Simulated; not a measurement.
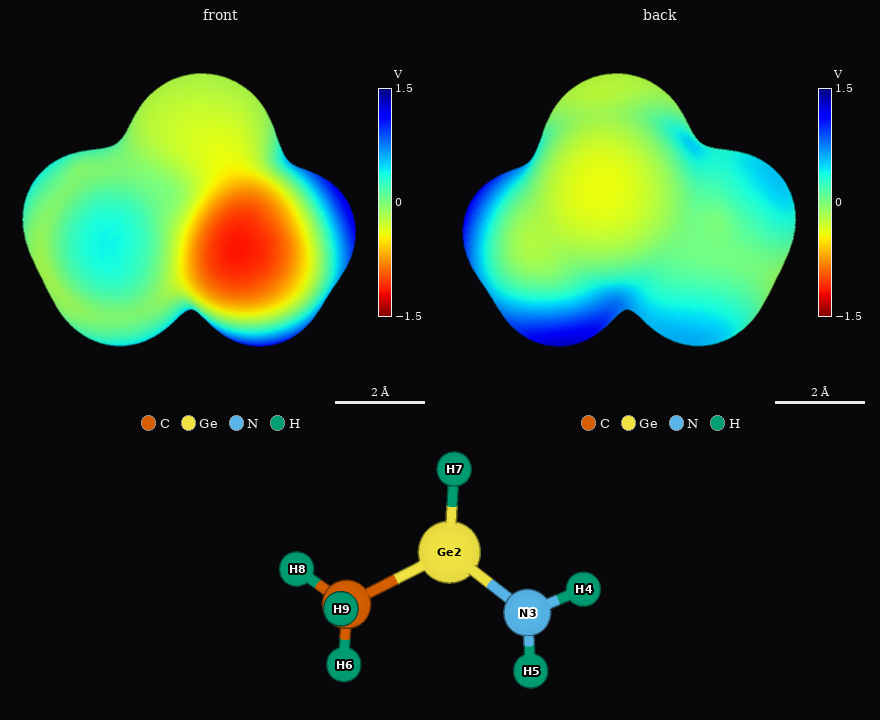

CH6GeN (doublet). The molecular electrostatic potential painted on the density surface at 0.001 e/bohr³, seen from the front and from behind; the colour scale runs from red (negative) to blue (positive). The bare structure is drawn below in the same view.

Geometry: B3LYP-D3(BJ)/def2-SVP.

The calculation used an electronic-structure code, isolated molecule in a Gaussian basis; Kohn-Sham density functional theory, functional PBE0.

```xyz
9

C    -1.1152    0.9298    0.7974
Ge   -1.1726    0.4432   -1.1265
N     0.0936   -0.9052   -1.3356
H     0.3000   -1.1756   -2.2965
H    -0.0665   -1.7508   -0.7892
H    -1.4412    0.0847    1.4218
H    -0.6086    1.6268   -1.9833
H    -1.7793    1.7852    0.9900
H    -0.0831    1.2016    1.0696
```

Question: Describe the electrostatic potential map.

Answer: The most negative region (about −1.1 V) lies over N3, the most positive (about +1.2 V) over H4 and H5. N3 is a likely acceptor of a hydrogen bond.

Time and hardware: the run behind this (9 atoms in its input) took 12 s (wall time) on 2 threads of Arm Neoverse N1. Command: `dft run input.yaml --threads 2 --pin off --max-ram 4350MiB --events-out events.jsonl --progress --plain --runs-dir runs`. The host was shared with other jobs. The program was a development build.
